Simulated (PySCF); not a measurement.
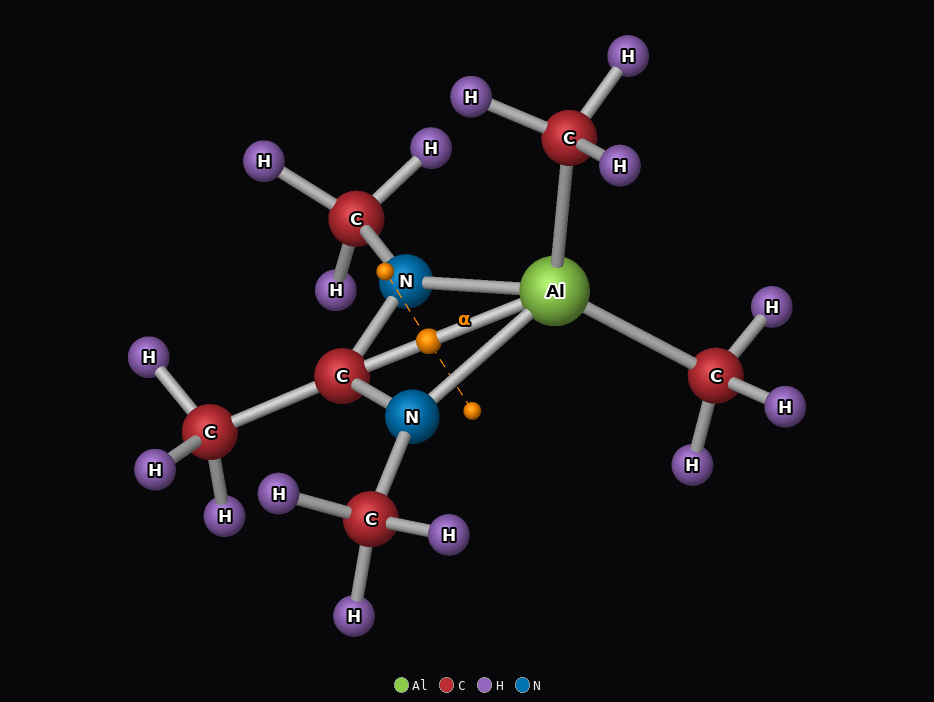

The small points mark where nucleus-independent chemical shifts (NICS) were computed: at the centre of each lettered ring and 1 Å above and below it. Computed geometry: PBE0-D3(BJ)/def2-SVP optimisation. No frequency run is at hand to confirm it as a minimum. Properties computed with GIAO PBE/pcSseg-1 (pcSseg-2 on Al) NMR shielding, non-relativistic, gas phase (PySCF 2.14.0).

Give NICS(0), NICS(1) and the out-of-plane component NICS(1)zz for each ring (means of the two sides).

```csv
ring,members,NICS(0),NICS(1),NICS(1)zz
α,CAlN2,−4.1,−1.8,1.6
```

Values in ppm.

Timing: the PBE/pcSseg-1 Al:pcSseg-2 NMR shielding run behind this (24 atoms in its input) took 38 s of wall time on 2 threads of Intel Xeon Platinum 8488C, with a peak memory of 1.8 GiB. The host was shared, so the time is rough.
